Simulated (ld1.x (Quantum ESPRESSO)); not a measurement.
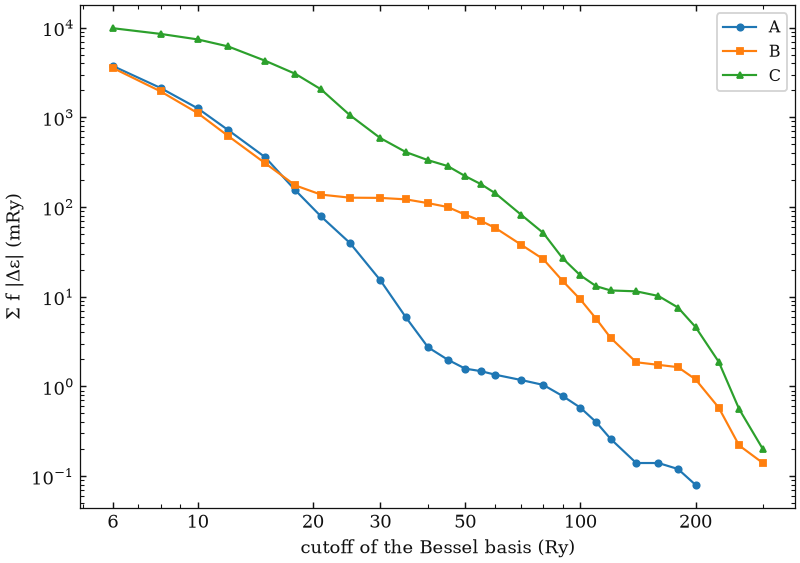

The occupation-weighted error of the valence levels in a spherical-Bessel basis for 3 variants of one potential.

Base settings:

Ne, PAW, made with ld1.x (Quantum ESPRESSO) 7.5 (PBE, scalar-relativistic). Core [He], reference 2s2 2p5 (charge +1). Waves: 2s (bound): rcutus 0.75 bohr; 2s channel at -3.6 Ry: rcutus 0.75 bohr; 2p (bound): rcutus 1.85 bohr; 2p channel at -2 Ry: rcutus 1.85 bohr; 3d channel at 0.35 Ry: rcutus 1.75 bohr; 3d channel at 2.9 Ry: rcutus 1.75 bohr. Local part: all-electron potential smoothed inside 0.80 bohr (lloc = -1). Core correction: Bessel-smoothed model core inside 0.35 bohr. Augmentation charge: GAUSS, radius 0.40 bohr.

Q: Match the curves to these variants:
1. base
2. type RRKJ; waves now 2p (bound): rc 1.85 bohr; 3d channel at 0.35 Ry: rc 1.75 bohr; 2s (bound): rc 0.75 bohr; local potential the s channel; rho0 0.02
3. waves 2s (bound): rcutus 0.56 bohr; 2s channel at -3.6 Ry: rcutus 0.56 bohr

A: A = 1, B = 3, C = 2.

Time and hardware: 3 timed runs behind this took 0.59 to 1.3 s of wall time each, on one thread (processor not recorded).
